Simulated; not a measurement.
# Atoms in AsP

AsP (space group P6₃mc, No. 186); a = 4.368 Å and c = 5.294 Å. The picture shows the structure after relaxing cell and atoms with PBEsol.

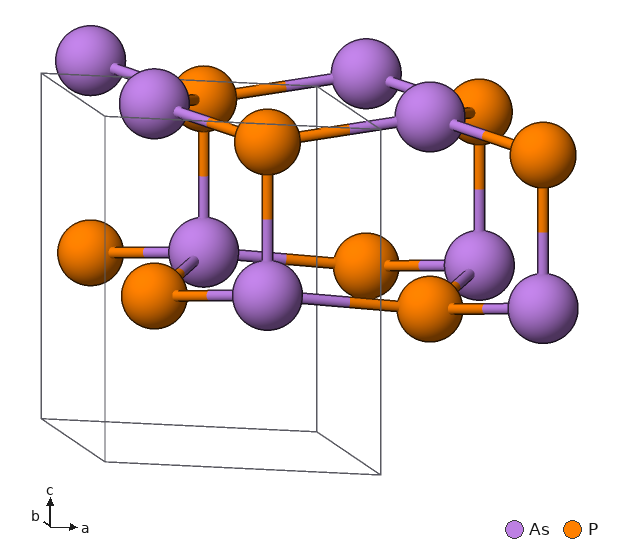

The frame is the conventional cell.

Around each As lie four P, one at 2.35 Å and three at 2.54 Å. Each P has four As neighbours, one at 2.35 Å and three at 2.54 Å. Taken together, the bonds run through the whole crystal in three dimensions.

With 2 formula units in a cell of 87.5 Å³ the density is 4.02 g/cm³. The structure was constructed for the calculation and doesn't come from an experiment.

Cost of the run (cell relaxation, PBEsol, AsP, 4 atoms, k-mesh 12×12×8, cutoff 420 eV): 87 s of wall time on 2 threads of Arm Neoverse N1, shared host.
